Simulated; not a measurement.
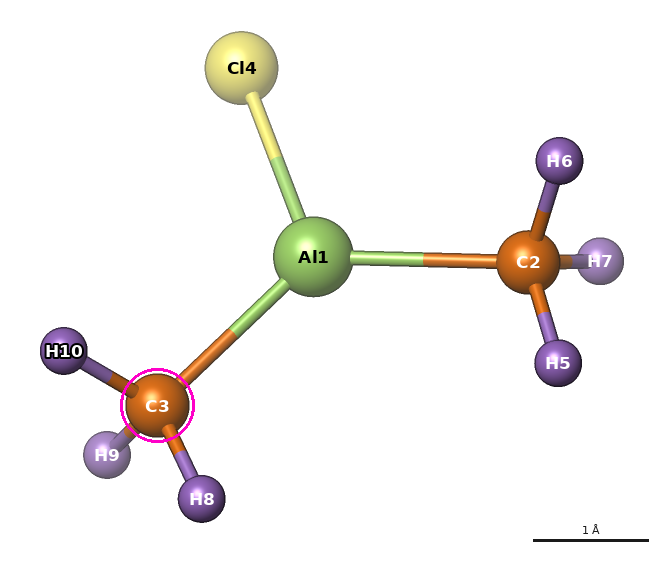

Orthographic view. Atoms fade into the background with distance from the viewer. The computed structure is the end point of a PBE0-D4/def2-TZVP optimisation.

Which atoms are bonded to the circled atom?

The circled atom is C3; it is bonded to Al1, H8, H9, H10.

What is the shortest path along bonds from the circled atom to H7?

C3–Al1–C2–H7, 3 bonds; through space the two are 4.17 Å apart.

Which atom is farthest from the viewer?

Cl4, 1.5 Å behind the mean position.

Of C3 and H9, which is nearer the viewer?

C3; the bond to H9 points away from the viewer, so it looks shorter than its 1.09 Å.

The PBE0-D4/def2-TZVP relaxation behind this (10 atoms in its input) needed 35 s (wall time) on 8 threads of Arm Neoverse V1. The host was shared with other jobs. The program was a development build.
